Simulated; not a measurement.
Single-point calculation of Re5Os

System: Re5Os (slab, 6 atoms in the cell).
Method: DFT, PBE, PAW with the program's default frozen-core files, scalar-relativistic, no spin polarisation.

It belongs to a series of runs on one base structure; here: Os in place of Re in the outer layer, PAW files. Figures and captions count atoms from 1; the log counts them from 0 in places.

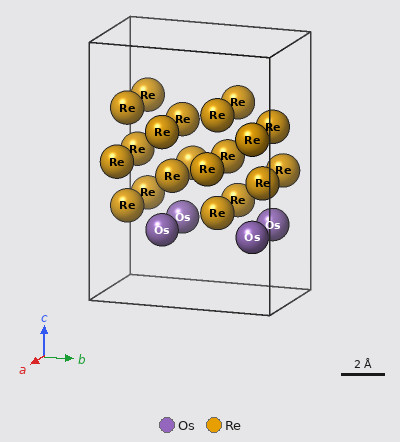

The input geometry (spheres-only view of the 2 × 2 repeat of the cell, with the vacuum cut short, seen slightly off an axis). An atom can appear more than once, as a periodic image.

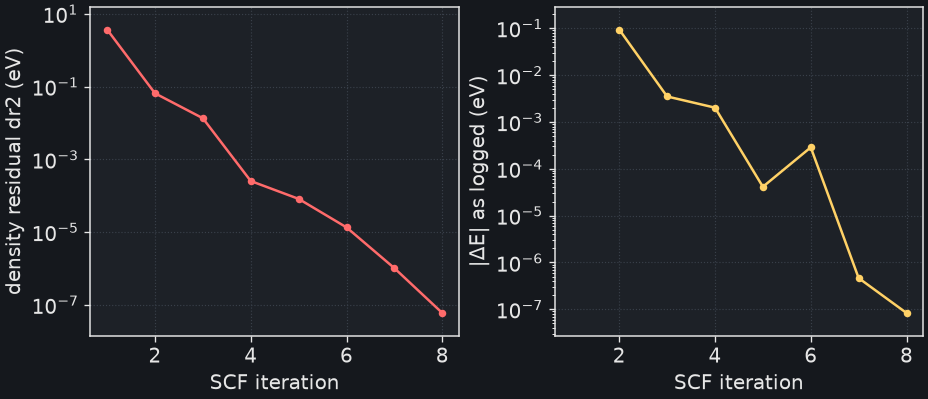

Convergence of the self-consistent field: density residual dr2 and size of the energy change against the SCF iteration. The residual falls at every step.

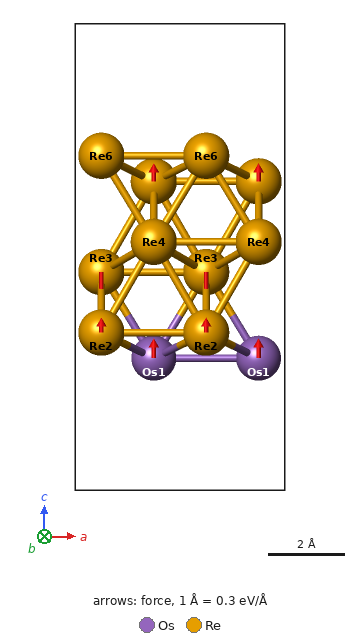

Forces on the atoms as red arrows (ball-and-stick view of the 2 × 1 repeat of the cell, with the vacuum cut short, along the b axis; atoms are numbered from 1 in the order of the input); the smallest are left out. The largest act on Re3 (0.42 eV/Å); Os1 (0.16 eV/Å); Re5 (0.14 eV/Å). The geometry is not a stationary point of this energy.

The input and output of the run follow.

Input:
```yaml
crystal:
  lattice:
    - [2.7758621372, 0.0, 0.0]
    - [0.0, 4.481884607, 0.0]
    - [0.0, 0.0, 21.6093]
  atoms:
    - { symbol: Os, position: [0.75, 0.75, 0.3758865937] }
    - { symbol: Re, position: [0.25, 0.25, 0.4072831877] }
    - { symbol: Re, position: [0.25, 0.75, 0.4814633205] }
    - { symbol: Re, position: [0.75, 0.25, 0.518536681] }
    - { symbol: Re, position: [0.75, 0.75, 0.5927168111] }
    - { symbol: Re, position: [0.25, 0.25, 0.6241134061] }
kpoints:
  mp_grid: { grid: [15, 9, 1] }
scf:
  occupations: { method: fermi_dirac, width: 0.08 }
hamiltonian:
  xc: pbe
  pseudopotentials: { kind: paw }
output:
  forces: true
  stress: true
  eigenvalues: true
efield:
  axis: 3
  amplitude: 0
  dipole_correction: true
```

Run as:
```bash
dft run input.yaml --threads 2 --pin off --max-ram 4096MiB --backend cpu --events-out ev --progress --plain --runs-dir out
```

The program's output:
```
Engine: dft, aarch64-unknown-linux-gnu
Pseudopotentials: kind: paw
Pseudopotential: Os, paw, valence charge 16, recommended cutoff 420 eV (normal), Os.paw
Pseudopotential: Re, paw, valence charge 15, recommended cutoff 420 eV (normal), Re.paw
Functional definition: PBE
  parameter kappa = 0.804
  parameter beta = 0.06672455060314922
  exchange = pbe_x(kappa = kappa, mu = beta*pi^2/3)
  correlation = pbe_c(beta = beta)
Crystal: 6 atoms, lattice volume = 268.843 Å³
Basis set: ecut = 420 eV, 5279 PW (Γ), exchange–correlation on 40×60×300 points (8 copies of the dense FFT grid, shifted against one another)
Bands: 55, of which v1, the nominal top of the filled ones, is band 46 counted from 1 (45 counted from 0)
Symmetry: 4 space group operations
Space group: Pmm2 (ITA 25), of the structure as read, at distance tolerance 6.5e-5 Å
k-points: 40 of 135
Non-local potential: Os, projectors of the file, l = 0: 3, l = 1: 2, l = 2: 2, l = 3: 1
Non-local potential: Re, projectors of the file, l = 0: 3, l = 1: 2, l = 2: 2, l = 3: 1
PAW form: soft (Blöchl's): semilocal exchange-correlation on the pseudo side does not see the compensation charge
PAW one-centre angular grid: Os, 590 points (default); XC on 64 Gauss nodes
PAW one-centre angular grid: Re, 590 points (default); XC on 64 Gauss nodes
Initial density: superposition of atomic densities (neutral atoms: chi_scale 0, normalization atom), corrected by the library's trained network
Initial wavefunctions: pseudopotential atomic-orbital guess
Functional: x = pbe(κ = 0.804, μ = 0.2195149727645171), c = pbe(β = 0.06672455060314922)
SCF iter   1: F=—  HF=-65720.660477 eV  |F-HF|=—  |Δ(HF+E_count)|=         —  Δρ=1.03e-2  dr2=3.71e0  ethr=1.77e-3  p=0.043 e·Å  D=2.91e-2 V/Å  ΔV_dip=-0.63 eV  dr2_dipole=1.15e0  V_vac-E_F(+/−)=4.56/5.19 eV  ⟨swp⟩=9.1  Hψ=10351  notcnv=0
efield: sawtooth ramp at fractional position 0.9500 (placed from the atoms, in the widest stretch of the axis that holds none; the zero of the levels goes with the place), width 0.1000; the density the first Hamiltonian is built on has a dipole p = 0.043 e·Å; the dipole correction subtracts the counter field D = 2.91e-2 V/Å, which shifts the + side's vacuum level by -0.63 eV against the − side's; the planar-averaged density in the ramp window peaks in size at 6.7e-5 e/Å³
preconditioner: auto → LDOS  [metal: Δε(μ)=0.010 eV  Ē_g=4.818 eV  σ=0.080 eV  W_gap=0.03  n_scr=42 (ndim 8)  ℏωp=14.9 eV  f_vac=0.588  D(μ)=5.73/eV (n_scr^D=30)  β→1.0]
SCF iter   2: F=—  HF=-65720.566433 eV  |F-HF|=—  |Δ(HF+E_count)|=   9.40e-2  Δρ=3.34e-3  dr2=6.55e-2  ethr=1.77e-3  p=0.018 e·Å  D=1.20e-2 V/Å  ΔV_dip=-0.26 eV  dr2_dipole=2.81e-3  V_vac-E_F(+/−)=4.67/4.93 eV  ⟨swp⟩=2.0  Hψ=2846  notcnv=0  defer=6
SCF iter   3: F=—  HF=-65720.562932 eV  |F-HF|=—  |Δ(HF+E_count)|=   3.50e-3  Δρ=1.18e-3  dr2=1.35e-2  ethr=7.20e-5  p=0.016 e·Å  D=1.07e-2 V/Å  ΔV_dip=-0.23 eV  dr2_dipole=2.47e-4  V_vac-E_F(+/−)=4.73/4.97 eV  ⟨swp⟩=2.7  Hψ=4113  notcnv=0  defer=8
SCF iter   4: F=—  HF=-65720.560912 eV  |F-HF|=—  |Δ(HF+E_count)|=   2.02e-3  Δρ=2.64e-4  dr2=2.54e-4  ethr=1.48e-5  p=0.016 e·Å  D=1.06e-2 V/Å  ΔV_dip=-0.23 eV  dr2_dipole=1.74e-5  V_vac-E_F(+/−)=4.71/4.94 eV  ⟨swp⟩=2.0  Hψ=3082  notcnv=0  defer=8
SCF iter   5: F=—  HF=-65720.560953 eV  |F-HF|=—  |Δ(HF+E_count)|=   4.13e-5  Δρ=1.03e-4  dr2=8.20e-5  ethr=2.79e-7  p=0.016 e·Å  D=1.05e-2 V/Å  ΔV_dip=-0.23 eV  dr2_dipole=1.80e-7  V_vac-E_F(+/−)=4.70/4.93 eV  ⟨swp⟩=2.9  Hψ=4353  notcnv=0  defer=8
SCF iter   6: F=—  HF=-65720.560666 eV  |F-HF|=—  |Δ(HF+E_count)|=   2.87e-4  Δρ=2.75e-5  dr2=1.35e-5  ethr=9.01e-8  p=0.016 e·Å  D=1.05e-2 V/Å  ΔV_dip=-0.23 eV  dr2_dipole=1.57e-7  V_vac-E_F(+/−)=4.70/4.92 eV  ⟨swp⟩=2.3  Hψ=3190  notcnv=0  defer=8
SCF iter   7: F=—  HF=-65720.560666 eV  |F-HF|=—  |Δ(HF+E_count)|=   4.65e-7  Δρ=1.22e-5  dr2=1.02e-6  ethr=1.49e-8  p=0.016 e·Å  D=1.05e-2 V/Å  ΔV_dip=-0.23 eV  dr2_dipole=5.19e-9  V_vac-E_F(+/−)=4.69/4.92 eV  ⟨swp⟩=2.2  Hψ=3064  notcnv=0  defer=8
SCF iter   8: F=-65720.560666 eV  HF=-65720.560666 eV  |F-HF|=2.05e-8  |Δ(HF+E_count)|=   8.36e-8  Δρ=3.38e-6  dr2=5.98e-8  ethr=1.10e-10  p=0.016 e·Å  D=1.05e-2 V/Å  ΔV_dip=-0.23 eV  dr2_dipole=8.13e-10  V_vac-E_F(+/−)=4.69/4.92 eV  ⟨swp⟩=10.3  Hψ=10859  notcnv=0
SCF 1 converged in 8 iterations: F = -65720.560666 eV  dr2 = 5.98e-8
  greatest PAW one-centre occupation: 1.000 electrons in one spin orbital (limit 2), on the Os atom at site 0 (counted from 0), in its partial waves of l = 0
SCF converged after 8 iterations
Free energy (F): -65720.560666 eV
Harris-Foulkes:  -65720.560666 eV  (|F-HF|=2.05e-8)
Internal energy: -65720.437227 eV  (E = F + TS)
E sigma→0 (E₀):  -65720.498947 eV
Entropy (-TS):   -0.123439 eV (-20.573 meV/atom)
Fermi energy:    4.788024 eV
Dipole field:    D = 0.010446 V/Å  (p = 0.015519 e·Å, saw-weighted, corrected)
Work function:   Φ+ = 4.6921 eV   Φ− = 4.9178 eV
Levels:          The Fermi level and band energies are counted from a zero that moves with the ramp; work functions are not
--- Per-component energies (eV) ---
  E_band       = -2194.720704
  E_kinetic    = 3251.874742
  E_local      = -105119.215919  (includes V_loc(G=0)·N_el)
  E_nonlocal   = 244.796478
  E_hartree    = 51073.662313
  E_xc         = -2277.817823
  E_vxc        = -1792.727704  (∫ρ·V_xc dr)
  E_paw        = -52306.888909  (= ΣΔE_a)
  E_vpaw       = -926.751075  (= ΣTr[D̂ρ^β])
  E_aug_tail   = -0.000444  (compensation charges beyond the density's cutoff)
  E_efield     = 0.000081  (sawtooth field / dipole correction)
  E_vefield    = 0.028177  (∫n·V_field dr)
  E_ewald      = 39413.152255
  E_smearing   = -0.123439  (= −TS)
  E_closure    = -0.000000  (closes the sum)
  Σ components = -65720.560666   (vs F -65720.560666, Δ=0.00e0)
--- Forces (eV/Å), atoms counted from 1 ---
  atom   1  Os     0.00000000     0.00000000     0.15800741
  atom   2  Re     0.00000000     0.00000000     0.11918138
  atom   3  Re     0.00000000     0.00000000    -0.42037581
  atom   4  Re     0.00000000     0.00000000    -0.01465384
  atom   5  Re     0.00000000     0.00000000     0.14425102
  atom   6  Re     0.00000000     0.00000000     0.01365582
  max |Σ_I F_I| component: 6.60e-5 eV/Å
--- Stress (GPa, compression-positive) ---
       -4.311702       0.000000       0.000000
        0.000000      -6.080859       0.000000
        0.000000       0.000000      -0.103993
  P = ⅓ Tr σ = -3.4989 GPa (-34.989 kbar)
--- Band table (eV; the first three rows and the last of 40) ---
  k-point 0: bands = ["-81.0995", "-75.2972", "-75.2350", "-75.1936", "-75.0405", "-74.9103", "-40.6090", "-40.5642", "-40.2700", "-37.6626", "-37.4838", "-37.3183", "-37.2675", "-37.0969", "-37.0804", "-36.9924", "-36.8335", "-36.7660", "-36.7267", "-36.7181", "-36.6754", "-36.5994", "-36.4057", "-36.3361", "-4.4964", "-2.6468", "-1.5040", "-1.3271", "-1.0652", "-0.2879", "-0.1889", "1.5168", "2.1325", "2.3174", "2.6879", "2.9254", "3.1218", "3.2979", "3.3680", "3.5099", "3.5578", "3.7087", "3.9031", "4.0444", "4.1147", "4.2994", "4.3466", "4.8465", "5.0336", "5.3194", "5.4163", "5.9960", "6.7479", "7.4478", "7.7697"]
  k-point 1: bands = ["-81.0995", "-75.2947", "-75.2357", "-75.1952", "-75.0392", "-74.9119", "-40.6102", "-40.5597", "-40.2697", "-37.6454", "-37.4980", "-37.3186", "-37.2542", "-37.1028", "-37.0551", "-36.9854", "-36.8387", "-36.7714", "-36.7375", "-36.7279", "-36.6696", "-36.5940", "-36.4300", "-36.3430", "-4.3570", "-2.5465", "-1.5848", "-1.3086", "-1.0210", "-0.3211", "0.1168", "1.4199", "2.0297", "2.2981", "2.6898", "2.7932", "2.8143", "3.1824", "3.2120", "3.3668", "3.4597", "3.6449", "3.8343", "3.9993", "4.5194", "4.6351", "4.6953", "4.8109", "5.1764", "5.4006", "5.4583", "5.9782", "6.3857", "7.4296", "7.7014"]
  k-point 2: bands = ["-81.0995", "-75.2876", "-75.2381", "-75.1993", "-75.0357", "-74.9162", "-40.6122", "-40.5493", "-40.2689", "-37.6129", "-37.4962", "-37.3621", "-37.1933", "-37.0917", "-37.0207", "-36.9653", "-36.8519", "-36.7882", "-36.7761", "-36.7306", "-36.6691", "-36.5781", "-36.4952", "-36.3622", "-3.9549", "-2.2625", "-1.6802", "-1.2993", "-0.9021", "-0.2601", "0.6149", "1.0788", "1.6791", "2.2069", "2.3085", "2.5302", "2.9918", "3.0329", "3.0602", "3.1292", "3.5132", "3.5279", "3.5777", "4.0435", "4.6285", "4.8594", "4.9111", "5.0553", "5.4451", "5.5148", "5.7361", "5.9585", "6.3645", "7.3340", "7.3993"]
  k-point 39: bands = ["-81.0760", "-75.2270", "-75.2128", "-75.1775", "-74.9952", "-74.8945", "-40.7275", "-40.5578", "-40.5006", "-37.6761", "-37.6594", "-37.4820", "-37.3691", "-37.2980", "-37.1892", "-37.1033", "-36.9933", "-36.9366", "-36.9208", "-36.8499", "-36.8211", "-36.7802", "-36.6189", "-36.5563", "-1.3398", "-1.3082", "-0.9585", "-0.8889", "-0.3357", "-0.2240", "0.6699", "0.7153", "0.9395", "1.0353", "1.7049", "1.7224", "2.8399", "3.1088", "3.7243", "3.8794", "4.0416", "4.4605", "4.7308", "4.7495", "5.7038", "5.8067", "6.0659", "6.2666", "6.5249", "6.6595", "7.1652", "7.6915", "8.1605", "8.5665", "8.7848"]
```

Key numbers:

| quantity | value |
| --- | --- |
| outcome | converged |
| electrons treated | 91 |
| free energy | −65720.5607 eV |
| Fermi energy | 4.788 eV |
| largest force (length of the vector) | 0.420 eV/Å |
| hardware | 2 threads of Arm Neoverse V2, 24 GiB of memory available, shared host |
| wall time | 21 s (CPU time 41 s) |
| peak memory | 0.72 GiB |

Notes:

Spin–orbit coupling is left out, which matters for Os and Re.
